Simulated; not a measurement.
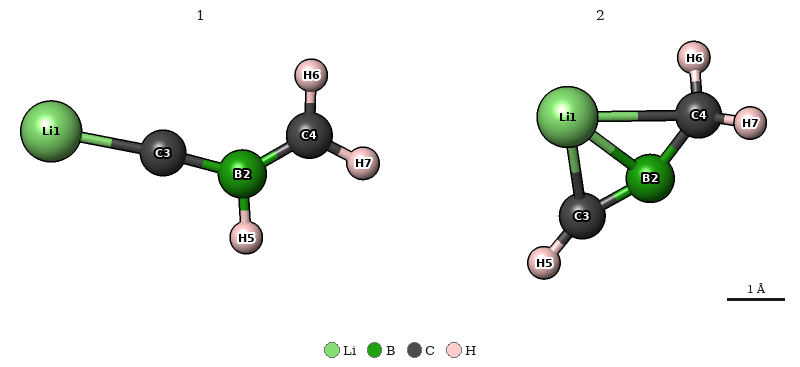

Two geometries of C2H3BLi (multiplicity 2), drawn at one scale. One is the start of a relaxation, the other its converged end. A ball-and-stick model, seen at a tilt.

These are results of an electronic-structure code, UKS PBE-D4/def2-SVP, not measurements. Settings: force threshold 0.03 eV/Å; at most 250 steps.

### Which geometry has the lower energy?

Structure 2 is the relaxed one. After 30 accepted moves (32 points after the start) the energy has fallen by 2.862 eV. The largest force component goes from 4.7 to 0.0041 eV/Å. The line search rejected the trial steps at points 15, 27 of the run, counted from 0. The largest move after the best rigid fit is that of Li1, 2.11 Å. Largest moves by element: Li 2.11 Å, H 1.90 Å, C 1.28 Å, B 0.25 Å. Some distances before and after: Li1–C4 4.587 → 2.378 Å, Li1–B2 3.490 → 2.052 Å, B2–H5 1.150 → 2.431 Å, C3–H5 2.137 → 1.091 Å. New bonds form: C3–H5 (2.14 → 1.09 Å), Li1–B2 (3.49 → 2.05 Å), Li1–C4 (4.59 → 2.38 Å). Bonds break: B2–H5 (1.15 → 2.43 Å). Among the angles between lasting bonds that change: Li1–C3–B2 176.0° → 69.1°, C3–B2–C4 134.5° → 154.8°, H6–C4–H7 116.7° → 112.8°. Among other motions, torsion angles change about B2–C4 by about 55°. Cost: 54 s on 2 threads of Intel Xeon Platinum 8223CL @ 3.00GHz (shared host).
